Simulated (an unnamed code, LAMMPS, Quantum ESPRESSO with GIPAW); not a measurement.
# Si5Al6H4O21: which units give the 17O lines?

The model is a hydrous aluminosilicate glass of 36 atoms, Si5Al6H4O21, relaxed by DFT. Its 17O parameters were calculated by GIPAW (PBE, shifts against liquid water), field gradients by PAW.

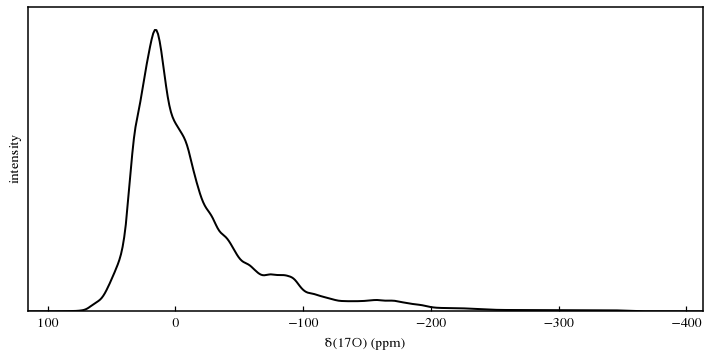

Simulated spectrum: 17O fast MAS, 9.4 T (54.3 MHz), central transition to second order, lines broadened by 8 ppm; rigid lattice, with dipolar and J couplings and satellite transitions left out. Well-separated maxima, weaker and overlapping ones left out (ppm: height): 16: 1.00.

```csv
line,δ_iso (ppm),span on the shift scale (ppm),|C_Q| (MHz),η_Q
1,67.0,36.6,3.89,0.80
2,60.9,55.8,5.54,0.27
3,55.2,53.2,3.61,0.81
4,55.0,57.3,4.35,0.90
5,52.4,53.0,5.27,0.42
6,50.2,55.0,4.39,0.81
7,48.7,64.8,4.84,0.17
8,48.5,75.3,6.59,0.10
9,44.2,77.0,3.26,0.21
10,43.7,55.1,4.27,0.21
11,41.9,45.6,4.27,0.41
12,41.8,55.9,4.12,0.19
13,41.4,54.2,6.26,0.21
14,41.1,74.1,3.14,0.04
15,37.4,52.5,4.34,0.48
16,35.1,32.9,7.01,0.89
17,33.5,65.8,4.89,0.11
18,25.0,42.2,1.90,0.80
19,24.3,75.2,5.18,0.12
20,22.4,44.9,6.28,0.82
21,20.5,52.7,8.12,0.93
```

**Question.** What surrounds the O atoms behind each line?

In the model: bridging Al-O-Si: lines 1, 3, 7, 10, 11, 12, 15, 17, 19; bridging Si-O-Si: lines 2, 5, 8; O on 3 (AlAlSi): lines 4, 6; O on 3 (AlAlAl): lines 9, 14; bridging Al-OH-Si: lines 13, 16, 21; bridging Al-O-Al: line 18; bridging Al-OH-Al: line 20. Some classes lie closer than the error of the calculation, or overlap, so these parameters alone don't settle every line.

```csv
atom,surroundings,mean bond (Å),bridge angle (°),δ_iso (ppm)
O25,bridging Al-O-Si,1.743,129,67.0
O34,bridging Si-O-Si,1.654,133,60.9
O28,bridging Al-O-Si,1.678,120,55.2
O36,O on 3 (AlAlSi),1.838,-,55.0
O18,bridging Si-O-Si,1.642,128,52.4
O23,O on 3 (AlAlSi),1.810,-,50.2
O19,bridging Al-O-Si,1.680,147,48.7
O21,bridging Si-O-Si,1.626,170,48.5
O20,O on 3 (AlAlAl),1.824,-,44.2
O29,bridging Al-O-Si,1.658,140,43.7
O35,bridging Al-O-Si,1.693,127,41.9
O17,bridging Al-O-Si,1.649,145,41.8
O27,bridging Al-OH-Si,1.787,136,41.4
O32,O on 3 (AlAlAl),1.819,-,41.1
O26,bridging Al-O-Si,1.686,129,37.4
O24,bridging Al-OH-Si,1.811,118,35.1
O33,bridging Al-O-Si,1.665,153,33.5
O31,bridging Al-O-Al,1.701,131,25.0
O16,bridging Al-O-Si,1.655,162,24.3
O30,bridging Al-OH-Al,1.843,124,22.4
O22,bridging Al-OH-Si,1.800,120,20.5
```

Al-O-Si bridges have a mean P_Q of 4.5 MHz and Si-O-Si bridges 5.9 MHz, the drop that parts them in ¹⁷O MQMAS. A cell this small, quenched at 50 K/ps, samples local units but gives no reliable shares of them. The protons were placed by hand on the quenched network, so some sit on bridging oxygens, where a real glass might have hydrolysed the bridge. In tests on four oxide crystals this set-up gave field gradients 4 to 9 % above those of a second PAW code at oxygen, and 6 % below at Al in corundum. The k mesh (2×2×2, shifted) is coarse and was not converged for this cell. The reference line of 17O has a scatter of 5.0 ppm.

Measured cost of this study's runs, whether or not they are used above (PBE, Al6Si5H4O21, 36 atoms, k-mesh 2×2×2), on shared hosts:

| program | run | cutoff | hardware | wall time |
| --- | --- | --- | --- | --- |
| unnamed code | SCF and fields at the nuclei | 420 eV | 8 threads of Arm Neoverse V1 | 7.3 s |

Each time is that of one step. Some steps read the files of earlier runs, which need not all be listed here.

[Logs are printed without paths, hosts, clocks, repeated set-up lines and the standing remarks that a program may print on its own settings, such as how far it seeks lower states.]

[Hosts, paths, dates, database ids (printed as entryN), source tags and the programs' standing remarks are cut or masked in the printed files.]

[Where a shifted k mesh is named, it is that of the shielding runs; field gradients and relaxations by the unnamed code can have run on the unshifted mesh.]

[This study's Quantum ESPRESSO runs used a patched development version (8.0dev).]
